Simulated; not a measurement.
A series of calculations on C₂H₉N₃Si

**1. Relaxation**

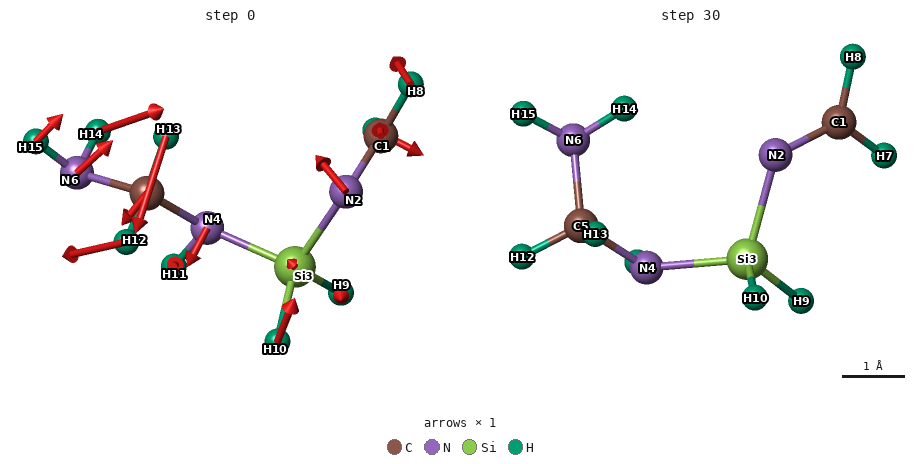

The structure of C$_{2}$H$_{9}$N$_{3}$Si before (left) and after (right) a relaxation, at one scale. The red arrows give the displacements, at their true length.

The picture is a ball-and-stick view, seen face on.

The run was meant to prepare an end point of a later path (inversion) calculation, from a guessed geometry; whether the relaxed structure still is that end point isn't judged here.

Method: RKS r2SCAN/6-31G*. Set-up: no spin polarisation; force threshold 0.015 eV/Å; at most 40 steps.

Question: Describe what moved and what it gained.

Answer: The largest moves after the best rigid fit, 1.71 Å, are those of H13 and H14. Largest moves by element: H 1.71 Å, N 0.93 Å, C 0.69 Å, Si 0.21 Å. Some distances before and after: Si3–N4 1.607 → 1.725 Å, N2–Si3 1.717 → 1.766 Å, N4–H11 1.052 → 1.018 Å, N6–H15 0.990 → 1.020 Å. Among the angles between lasting bonds that change: N4–C5–H13 115.5° → 106.6°, C1–N2–Si3 115.4° → 123.5°, Si3–N4–C5 126.7° → 119.6°. Among other motions, groups turn about N2–Si3 by about 50°. The energy falls by 0.906 eV in 27 accepted moves (30 points after the start). The largest force component goes from 4 to 0.013 eV/Å. The line search rejected the trial steps at points 9, 18, 24 of the run, counted from 0. Cost: 96 s on 2 threads of Intel(R) Xeon(R) Platinum 8488C (Sapphire Rapids), with other jobs on the host, peak memory 0.21 GiB.

**2. Relaxation**

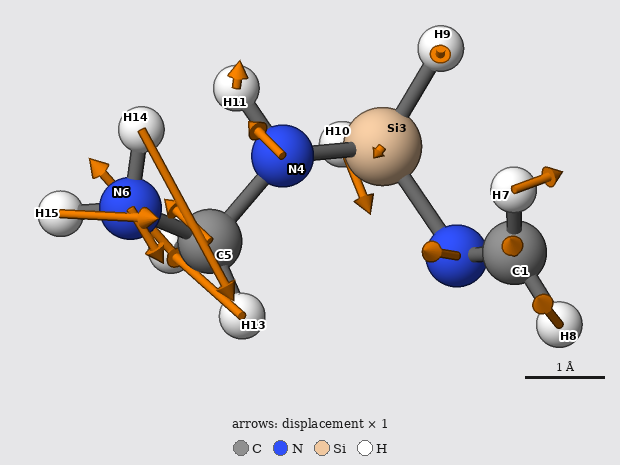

A relaxation of C2H9N3Si. The starting structure is drawn; orange arrows show the displacements, at their true length. The two geometries are superimposed by the best rigid fit.

The picture is a ball-and-stick view, seen from a free direction.

The run was meant to prepare an end point of a later path (inversion) calculation, from a guessed geometry; whether the relaxed structure still is that end point isn't judged here.

Computed with RKS r2SCAN/6-31G*.

The input:
```yaml
crystal:
  periodic: [false, false, false]
  atoms:
    - { symbol: C, position_ang: [0.596, -1.8988, -1.728] }
    - { symbol: "N", position_ang: [1.3233, -0.9558, -1.2534] }
    - { symbol: Si, position_ang: [1.2598, -0.7653, 0.4514] }
    - { symbol: "N", position_ang: [-0.0874, 0.0554, 0.7601] }
    - { symbol: C, position_ang: [-0.4579, 1.3328, 0.2167] }
    - { symbol: "N", position_ang: [-1.7035, 1.6794, 0.883] }
    - { symbol: H, position_ang: [-0.1031, -2.4986, -1.1468] }
    - { symbol: H, position_ang: [0.5695, -1.9962, -2.8374] }
    - { symbol: H, position_ang: [1.2406, -2.0721, 1.1628] }
    - { symbol: H, position_ang: [2.4159, 0.0724, 0.9541] }
    - { symbol: H, position_ang: [-0.2845, 0.1262, 1.7906] }
    - { symbol: H, position_ang: [0.315, 2.0984, 0.5086] }
    - { symbol: H, position_ang: [-0.6404, 1.3506, -0.869] }
    - { symbol: H, position_ang: [-1.81769, 1.02501, 1.67523] }
    - { symbol: H, position_ang: [-1.61469, 2.57318, 1.29975] }
basis:
  gaussian: { orbitals: "6-31G*" }
hamiltonian:
  xc: r2scan
relax:
  f_tol: 0.015
  max_steps: 40
```

Run as
```bash
dft run input.yaml --threads 2 --pin off --max-ram 3072MiB --backend cpu --events-out ev --progress --plain --runs-dir out
```

Question: Atoms of which element are displaced furthest, and by how much?

Answer: Hydrogen: up to 2.53 Å, against 0.99 Å for nitrogen.

Question: Describe the change and its energy.

Answer: The atom that moves furthest after the best rigid fit is H14 (2.53 Å). Largest moves by element: H 2.53 Å, N 0.99 Å, C 0.92 Å, Si 0.20 Å. Among the contacts that change: Si3–N4 1.607 → 1.722 Å, N2–Si3 1.717 → 1.767 Å, N4–C5 1.437 → 1.473 Å, N4–H11 1.052 → 1.016 Å. Among the angles between lasting bonds that change: N4–C5–N6 105.0° → 118.1°, N4–C5–H13 115.5° → 106.8°, C1–N2–Si3 115.4° → 123.2°. Among other motions, groups turn about C5–N6 by about 70°, N2–Si3 by about 45°. The energy falls by 29.9 kcal/mol in 31 accepted moves (37 points after the start). Largest force component: 3.8 eV/Å at the start, 0.0097 eV/Å at the end. The line search rejected the trial steps at points 10, 16, 23, 28, 31, 35 of the run, counted from 0.

**3. Path**

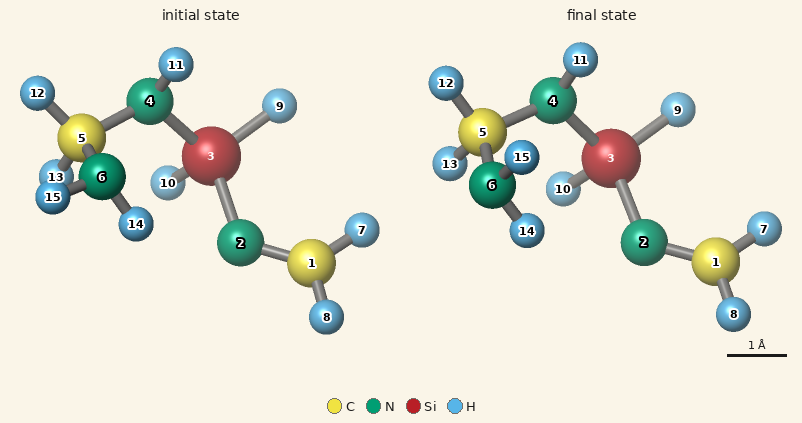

The two relaxed end points of a path for C$_{2}$H$_{9}$N$_{3}$Si. Style: ball-and-stick. Shown from a free direction.

Computed with RKS r2SCAN/6-31G*.

Input file:
```yaml
crystal:
  periodic: [false, false, false]
  atoms:
    - { symbol: C, position_ang: [0.208944, -2.118873, -1.665096] }
    - { symbol: "N", position_ang: [0.356537, -0.944333, -1.206304] }
    - { symbol: Si, position_ang: [1.195822, -0.587667, 0.306096] }
    - { symbol: "N", position_ang: [0.221244, 0.377392, 1.352545] }
    - { symbol: C, position_ang: [-0.382432, 1.601245, 0.846925] }
    - { symbol: "N", position_ang: [-1.647618, 1.319841, 0.172725] }
    - { symbol: H, position_ang: [0.606158, -3.035826, -1.188203] }
    - { symbol: H, position_ang: [-0.345802, -2.286086, -2.600735] }
    - { symbol: H, position_ang: [1.564543, -1.832299, 1.048516] }
    - { symbol: H, position_ang: [2.395432, 0.190748, -0.098044] }
    - { symbol: H, position_ang: [-0.436301, -0.123441, 1.946331] }
    - { symbol: H, position_ang: [-0.595488, 2.283909, 1.682153] }
    - { symbol: H, position_ang: [0.381307, 2.092311, 0.214368] }
    - { symbol: H, position_ang: [-1.443624, 0.816367, -0.692812] }
    - { symbol: H, position_ang: [-2.100522, 2.196012, -0.089164] }
basis:
  gaussian: { orbitals: "6-31G*" }
hamiltonian:
  xc: r2scan
neb:
  order_check: false
  images: 7
  f_tol: 0.05
  max_iterations: 60
  initial_path: idpp
  final_atoms:
    - { symbol: C, position_ang: [0.15619657, -2.15064992, -1.65254872] }
    - { symbol: "N", position_ang: [0.30737547, -0.96464359, -1.22603883] }
    - { symbol: Si, position_ang: [1.14040784, -0.57808831, 0.28391861] }
    - { symbol: "N", position_ang: [0.17780696, 0.41495491, 1.31059512] }
    - { symbol: C, position_ang: [-0.34313551, 1.70981064, 0.84011166] }
    - { symbol: "N", position_ang: [-1.43773788, 1.69992628, -0.11493687] }
    - { symbol: H, position_ang: [0.53392755, -3.05698311, -1.13958971] }
    - { symbol: H, position_ang: [-0.38110278, -2.33985769, -2.59458533] }
    - { symbol: H, position_ang: [1.49661646, -1.81746715, 1.0432172] }
    - { symbol: H, position_ang: [2.34469757, 0.18775718, -0.13067045] }
    - { symbol: H, position_ang: [-0.45481362, -0.0572791, 1.94999363] }
    - { symbol: H, position_ang: [-0.65793066, 2.29291056, 1.71454297] }
    - { symbol: H, position_ang: [0.49784165, 2.24206777, 0.3781167] }
    - { symbol: H, position_ang: [-1.16034011, 1.1439794, -0.92562357] }
    - { symbol: H, position_ang: [-2.24160951, 1.22286211, 0.29279859] }
```

Run as
```bash
dft run input.yaml --threads 2 --pin off --max-ram 3072MiB --backend cpu --events-out ev --progress --plain --runs-dir out
```

Q: Predict the minimum-energy path and its barrier.

A: The highest point, image 4, lies 19.5 kJ/mol above the start and 24.2 kJ/mol above the end; the end is at −4.6 kJ/mol relative to the start. The motion is an umbrella inversion at N6. No bond forms or breaks between the ends. Bond angles that change up to the highest image, for instance: H14–N6–H15 107.1° → 118.9°, C5–N6–H15 109.7° → 121.4°. The band is converged. At the top, the vibrational analysis gives one imaginary mode (653i cm⁻¹), as a transition state must have.

Energies of the converged images:

```tsv
image	path (Å)	E (kJ/mol)
0	0.00	0.0
1	0.22	0.7
2	0.44	3.5
3	0.66	11.3
4	0.88	19.5
5	1.13	8.3
6	1.38	-1.6
7	1.63	-4.3
8	1.88	-4.6
```

The geometry at the top of the path:

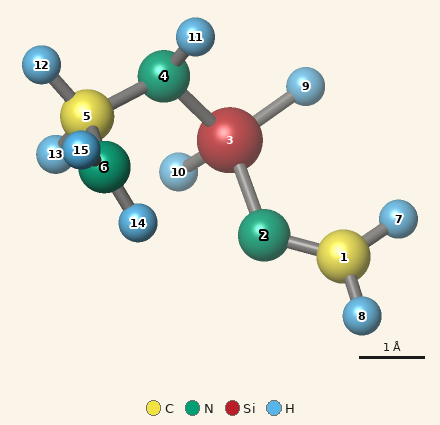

Cost: 2.8 min on 2 threads of Intel(R) Xeon(R) Platinum 8488C (Sapphire Rapids), on a shared host, peak memory 0.21 GiB.
